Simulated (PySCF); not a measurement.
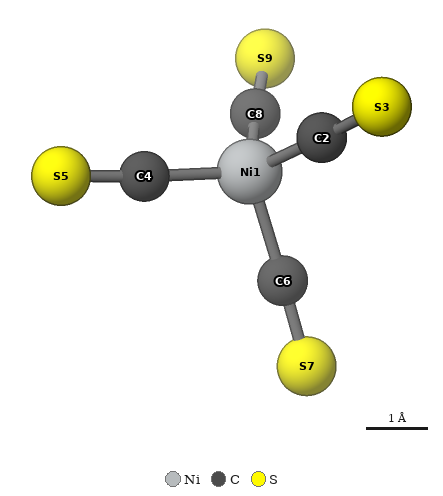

Figure 1. The input geometry (ball-and-stick view, seen at a tilt; atoms are numbered from 1 in the order of the input). Sticks mark near contacts. Bond lengths as drawn: C–Ni 1.75 to 1.93 Å and C–S 1.44 to 1.54 Å.

Geometry relaxation, with input and output: C4NiS4

System: C4NiS4 (Ni(CS)4), SMILES [S+]#[C-]->[Ni](<-[C-]#[S+])(<-[C-]#[S+])<-[C-]#[S+].
Method: PBE0-D3(BJ)/def2-SVP geometry optimisation, gas phase (PySCF 2.14.0).

It belongs to a series of runs on one base structure; here: 4 CO to CS.

### The input
```
{"job": {"xc": "PBE0", "basis": "def2-SVP", "d3": "d3bj", "grid": 1, "maxiter": 40, "shake": 0.03, "kind": "geom"}, "charge": 0, "multiplicity": 1}
Ni     0.064770    -0.080260     0.009560
C     -0.014400    -0.021730     1.799840
S     -0.066800    -0.005640     3.316350
C      1.811110    -0.001180    -0.617790
S      3.153120    -0.028830    -1.144950
C     -0.861240     1.495700    -0.597660
S     -1.549900     2.735240    -1.079580
C     -0.810120    -1.458550    -0.631380
S     -1.593790    -2.704180    -1.080040
```

The first line tells a small driver script what to run in PySCF; the rest is the geometry in Å.

Command:
```bash
OMP_NUM_THREADS=1 python <driver script> task.json out
```

### Output
```
step   0  E = -3251.58142716  max force = 0.147525
step   1  E = -3251.60014414  max force = 0.032695
step   2  E = -3251.60225832  max force = 0.006132
step   3  E = -3251.60241155  max force = 0.002208
step   4  E = -3251.60245956  max force = 0.001386
step   5  E = -3251.60247127  max force = 0.000624
step   6  E = -3251.60248004  max force = 0.000773
step   7  E = -3251.60248285  max force = 0.000731
step   8  E = -3251.60248386  max force = 0.000361
optimisation converged
```

### Trajectory as extended XYZ (Å, eV, eV/Å), 9 frames, from step=0 to step=8
```
9
Properties=species:S:1:pos:R:3:forces:R:3 step=0 energy=-88480.03739
Ni    0.0648   -0.0803    0.0096   -0.0538   1.7611  -0.4341
C    -0.0144   -0.0217    1.7998    0.2344  -0.1738  -1.7527
S    -0.0668   -0.0056    3.3163   -0.1024   0.0418   1.6408
C     1.8111   -0.0012   -0.6178   -7.5861  -0.0254   2.9085
S     3.1531   -0.0288   -1.1449    6.8286  -0.1010  -2.6444
C    -0.8612    1.4957   -0.5977    2.0283  -3.1216   1.1696
S    -1.5499    2.7352   -1.0796   -1.2619   2.1144  -0.8094
C    -0.8101   -1.4586   -0.6314    0.2086  -0.1084   0.1364
S    -1.5938   -2.7042   -1.0800   -0.2956  -0.3872  -0.2147
9
Properties=species:S:1:pos:R:3:forces:R:3 step=1 energy=-88480.54671
Ni    0.0423   -0.0500    0.0029   -0.0063   1.0992  -0.3289
C    -0.0101   -0.0150    1.7900    0.0722  -0.1579  -0.1057
S    -0.0561   -0.0101    3.3306   -0.0180   0.0329   0.0951
C     1.7559    0.0045   -0.6071   -1.6812  -0.1427   0.6159
S     3.1739   -0.0306   -1.1472    1.3034   0.0172  -0.4737
C    -0.8280    1.4742   -0.5896    0.5962  -0.9125   0.3179
S    -1.5399    2.7385   -1.0816   -0.2192   0.3402  -0.1227
C    -0.8154   -1.4619   -0.6314   -0.1143  -0.4188   0.0186
S    -1.5898   -2.7191   -1.0923    0.0673   0.1423  -0.0164
9
Properties=species:S:1:pos:R:3:forces:R:3 step=2 energy=-88480.60424
Ni    0.0275   -0.0199   -0.0046    0.0371   0.3153  -0.0742
C    -0.0063   -0.0129    1.7824    0.0072  -0.1016   0.1687
S    -0.0432   -0.0163    3.3260    0.0034   0.0235  -0.1143
C     1.7189    0.0028   -0.5991   -0.0811  -0.1316   0.0329
S     3.1631   -0.0360   -1.1325    0.0893   0.0425  -0.0218
C    -0.8069    1.4605   -0.5869   -0.0080  -0.0291  -0.0058
S    -1.5273    2.7295   -1.0822   -0.0041   0.0200  -0.0049
C    -0.8171   -1.4592   -0.6273   -0.1007  -0.2294   0.0362
S    -1.5759   -2.7178   -1.1014    0.0569   0.0905  -0.0168
9
Properties=species:S:1:pos:R:3:forces:R:3 step=3 energy=-88480.60840
Ni    0.0224   -0.0086   -0.0067    0.0306   0.1135  -0.0237
C    -0.0048   -0.0169    1.7826   -0.0034  -0.0342   0.0744
S    -0.0359   -0.0230    3.3250    0.0047   0.0062  -0.0435
C     1.7137   -0.0052   -0.5962    0.0923  -0.0677  -0.0405
S     3.1637   -0.0412   -1.1230   -0.0699   0.0277   0.0365
C    -0.8097    1.4672   -0.5910   -0.0404   0.0329  -0.0211
S    -1.5298    2.7370   -1.0885    0.0200  -0.0206   0.0082
C    -0.8190   -1.4602   -0.6216   -0.0577  -0.0762   0.0327
S    -1.5680   -2.7184   -1.1063    0.0239   0.0184  -0.0230
9
Properties=species:S:1:pos:R:3:forces:R:3 step=4 energy=-88480.60971
Ni    0.0183   -0.0022   -0.0072    0.0140   0.0014  -0.0012
C    -0.0042   -0.0196    1.7843   -0.0029   0.0120  -0.0074
S    -0.0285   -0.0278    3.3258    0.0031  -0.0054   0.0098
C     1.7112   -0.0123   -0.5939    0.0713  -0.0143  -0.0371
S     3.1643   -0.0423   -1.1126   -0.0710   0.0113   0.0350
C    -0.8132    1.4725   -0.5948   -0.0112   0.0074  -0.0049
S    -1.5299    2.7429   -1.0954    0.0125  -0.0135   0.0036
C    -0.8233   -1.4612   -0.6170   -0.0237   0.0128   0.0198
S    -1.5619   -2.7195   -1.1148    0.0079  -0.0117  -0.0177
9
Properties=species:S:1:pos:R:3:forces:R:3 step=5 energy=-88480.61003
Ni    0.0157   -0.0015   -0.0064    0.0050  -0.0321   0.0070
C    -0.0043   -0.0196    1.7857   -0.0005   0.0187  -0.0200
S    -0.0238   -0.0290    3.3272    0.0018  -0.0065   0.0138
C     1.7090   -0.0150   -0.5920    0.0231   0.0009  -0.0168
S     3.1633   -0.0394   -1.1050   -0.0281   0.0049   0.0172
C    -0.8139    1.4728   -0.5963    0.0000  -0.0010   0.0003
S    -1.5268    2.7439   -1.0997    0.0033  -0.0007  -0.0019
C    -0.8273   -1.4616   -0.6159   -0.0100   0.0251   0.0112
S    -1.5590   -2.7201   -1.1232    0.0054  -0.0093  -0.0108
9
Properties=species:S:1:pos:R:3:forces:R:3 step=6 energy=-88480.61027
Ni    0.0115   -0.0032   -0.0044   -0.0053  -0.0397   0.0091
C    -0.0050   -0.0189    1.7880    0.0011   0.0136  -0.0151
S    -0.0176   -0.0296    3.3296    0.0003  -0.0041   0.0068
C     1.7053   -0.0174   -0.5882   -0.0324   0.0087   0.0091
S     3.1614   -0.0328   -1.0932    0.0280  -0.0004  -0.0062
C    -0.8142    1.4715   -0.5980    0.0055  -0.0041   0.0026
S    -1.5207    2.7439   -1.1065   -0.0032   0.0076  -0.0053
C    -0.8329   -1.4622   -0.6159    0.0037   0.0206   0.0017
S    -1.5552   -2.7207   -1.1370    0.0023  -0.0023  -0.0028
9
Properties=species:S:1:pos:R:3:forces:R:3 step=7 energy=-88480.61034
Ni    0.0087   -0.0055   -0.0027   -0.0072  -0.0225   0.0047
C    -0.0061   -0.0185    1.7894    0.0001   0.0045  -0.0039
S    -0.0147   -0.0297    3.3312   -0.0002  -0.0012   0.0000
C     1.7028   -0.0178   -0.5845   -0.0376   0.0066   0.0150
S     3.1605   -0.0277   -1.0845    0.0371  -0.0014  -0.0113
C    -0.8140    1.4700   -0.5991    0.0027  -0.0015   0.0017
S    -1.5160    2.7434   -1.1115   -0.0023   0.0055  -0.0042
C    -0.8358   -1.4627   -0.6172    0.0073   0.0089  -0.0020
S    -1.5526   -2.7208   -1.1468    0.0001   0.0012   0.0001
9
Properties=species:S:1:pos:R:3:forces:R:3 step=8 energy=-88480.61037
Ni    0.0065   -0.0076   -0.0013   -0.0039  -0.0009  -0.0010
C    -0.0081   -0.0186    1.7906   -0.0017  -0.0032   0.0036
S    -0.0143   -0.0301    3.3324   -0.0005   0.0010  -0.0026
C     1.7012   -0.0173   -0.5805   -0.0161   0.0025   0.0097
S     3.1607   -0.0236   -1.0766    0.0186  -0.0012  -0.0058
C    -0.8138    1.4687   -0.6001   -0.0015   0.0012   0.0002
S    -1.5124    2.7427   -1.1160    0.0006   0.0002  -0.0016
C    -0.8367   -1.4631   -0.6192    0.0062  -0.0012  -0.0030
S    -1.5503   -2.7206   -1.1549   -0.0015   0.0016   0.0004
```

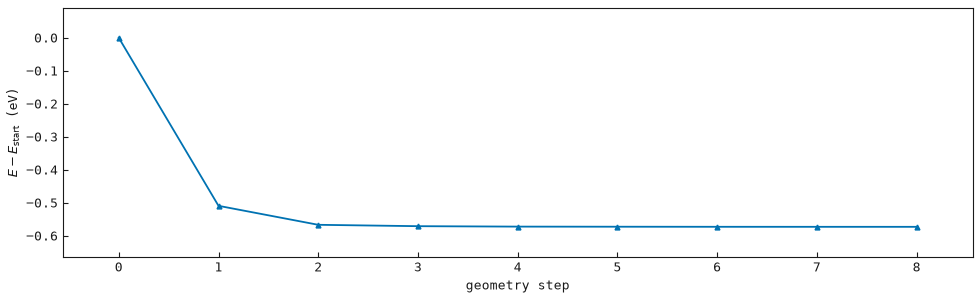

Figure 2. Progress of the relaxation, step by step (steps are counted from 0).

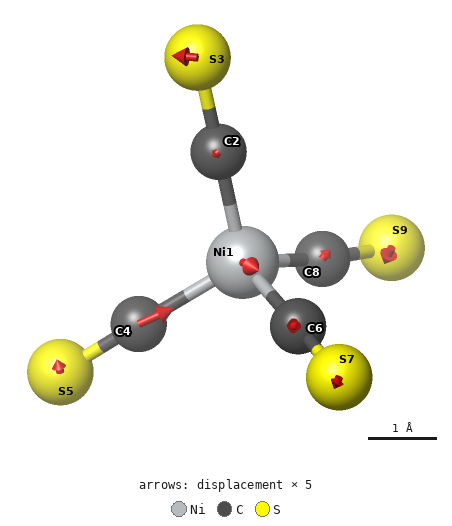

Figure 3. The starting structure with the displacements as red arrows, magnified 5 times (ball-and-stick view, seen at a tilt). The two geometries are laid on each other by the best rigid fit. C4 moves most after the best rigid fit: 0.12 Å. By element the largest moves are C 0.12 Å, Ni 0.09 Å, S 0.08 Å. Among the contacts that change: Ni1–C6 1.926 → 1.792 Å, C4–S5 1.442 → 1.541 Å, Ni1–C4 1.857 → 1.791 Å, C6–S7 1.498 → 1.542 Å. Among the angles that change: C2–Ni1–C6 105.5° → 109.6°, Ni1–C8–S9 175.5° → 179.5°, Ni1–C4–S5 176.1° → 179.9°. The energy falls by 0.573 eV in 8 geometry steps. Largest force component: 7.6 eV/Å at the start, 0.019 eV/Å at the end. (Atoms are counted from 1 in the order of the input.)

### Key numbers

| quantity | value |
| --- | --- |
| outcome | converged |
| total energy | −3251.602484 hartree |
| dipole moment | 0.03 D |
| point group | Td |
| hardware | 1 CPU thread, shared host |
| wall time | 2.9 min |
| peak memory | 0.7 GiB |

### Notes

The run takes a singlet; with an open-shell metal another spin state may lie lower.

Hardware used: one thread of Arm Neoverse V2. The machine was shared with other jobs.
